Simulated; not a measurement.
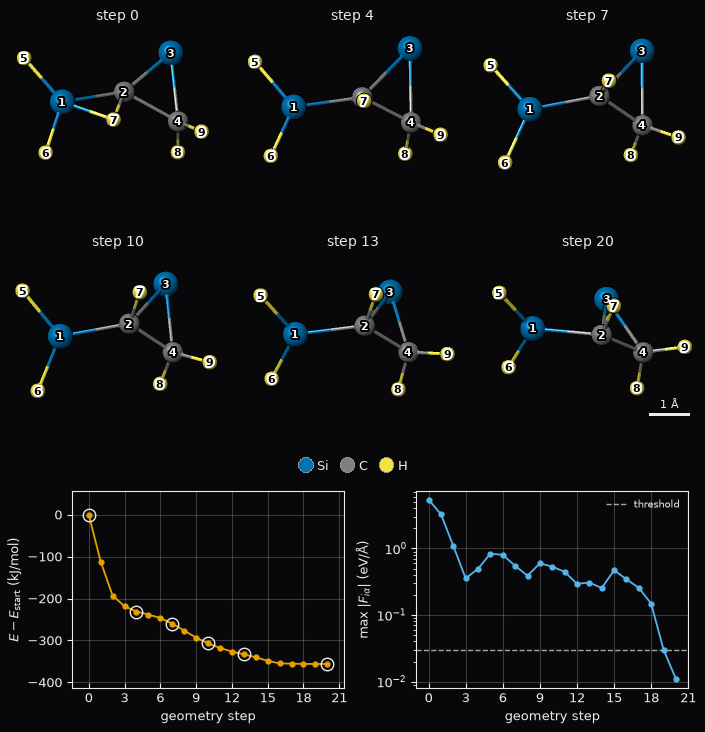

Frames of a relaxation of C₂H₅Si₂ (charge +1), marked on the history of the run. A ball-and-stick model, seen at a tilt.



These are results of an electronic-structure code, RKS PBE-D4/def2-SVP, not measurements.

The input:
```yaml
crystal:
  periodic: [false, false, false]
  atoms:
    - {symbol: Si, position_ang: [-0.835135, 1.347432, -0.967313]}
    - {symbol: C, position_ang: [0.030490, 0.097546, -0.156768]}
    - {symbol: Si, position_ang: [1.363875, -0.962264, -0.010377]}
    - {symbol: C, position_ang: [-0.052142, -0.833744, 1.116918]}
    - {symbol: H, position_ang: [-0.278614, 1.913986, -2.206163]}
    - {symbol: H, position_ang: [-2.117217, 1.877856, -0.470686]}
    - {symbol: H, position_ang: [-0.623533, 1.025060, 0.399325]}
    - {symbol: H, position_ang: [-0.823087, -1.602353, 1.116559]}
    - {symbol: H, position_ang: [0.062174, -0.354147, 2.087503]}
basis:
  gaussian: {orbitals: def2-SVP}
total_charge: 1
hamiltonian: {xc: pbe, dispersion: d4}
relax: {f_tol: 0.03, max_steps: 250}
```

Run as
```bash
dft run in.yaml --threads 2 --pin off --events-out ev --progress --plain --max-ram 4352MiB
```

Describe the path.

Answer. H6 moves most after the best rigid fit: 1.78 Å. By element the largest moves are H 1.78 Å, Si 1.08 Å, C 0.99 Å. Among the contacts that change: Si1–H7 1.420 → 2.454 Å, Si1–Si3 3.330 → 2.555 Å, C2–Si3 1.710 → 2.204 Å, Si3–C4 1.815 → 1.981 Å. Bonds break: Si1–H7 (1.42 → 2.45 Å). Bond angles that change, for instance: Si1–C2–Si3 151.9° → 78.4°, Si1–C2–H7 54.2° → 112.1°, Si3–C2–H7 145.2° → 110.5°. Among other motions, torsion angles change about C2–Si3 by about 45°. Over 20 geometry steps the energy falls by 356.1 kJ/mol. The largest force component goes from 5.4 to 0.011 eV/Å. From step 0 to 4: H7 moves most (0.74 Å), energy −231.1 kJ/mol. From step 4 to 7: H7 moves most (0.56 Å), energy −28.9 kJ/mol. From step 7 to 10: H6 moves most (0.59 Å), energy −46.9 kJ/mol. From step 10 to 13: H6 moves most (0.59 Å), energy −26.3 kJ/mol. From step 13 to 20: Si3 moves most (0.59 Å), energy −22.9 kJ/mol.

The run behind this (9 atoms in its input) took 34 s (wall time) on 2 threads of Arm Neoverse V1. The host was shared, and the program was a development build.
